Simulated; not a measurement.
# How the atoms sit in MoS₃

MoS₃, tetragonal, space group I4/mcm (No. 140), a = 6.565 Å and c = 9.264 Å. Cell and atoms were relaxed with PBEsol.

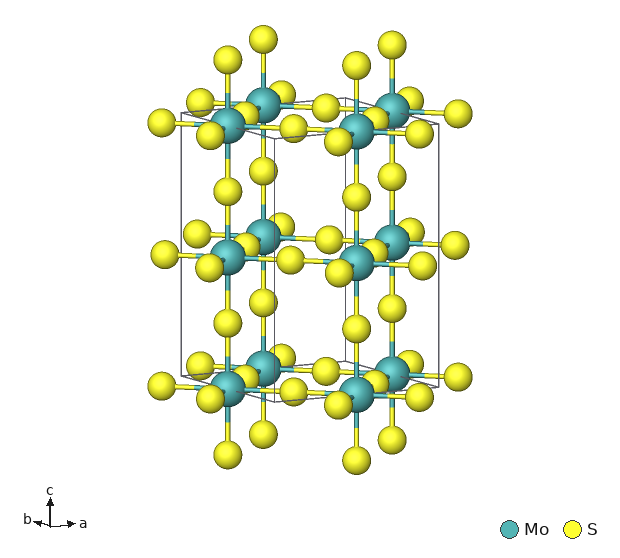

The frame is the conventional cell. Atoms beyond the cell are drawn where they complete the neighbours of those inside.

## Read from the plot

1. By how many S atoms is Mo surrounded, and in which shape?
2. And seen from S: to which atoms is it bound?
3. Which formula do these two numbers give?

## Answers

1. Six S, at the corners of an octahedron, 2.26–2.38 Å away.
2. To two Mo.
3. Each Mo has 6 bonds to S and each S has 2 to Mo, so there are 6/2 = 3 S for each Mo: MoS₃.

The structure was constructed for the calculation and doesn't come from an experiment.

Measured cost: 5 min on 4 threads of Arm Neoverse V2, shared host (cell relaxation, PBEsol, MoS3, 8 atoms, k-mesh 8×8×8, cutoff 1088.5 eV).
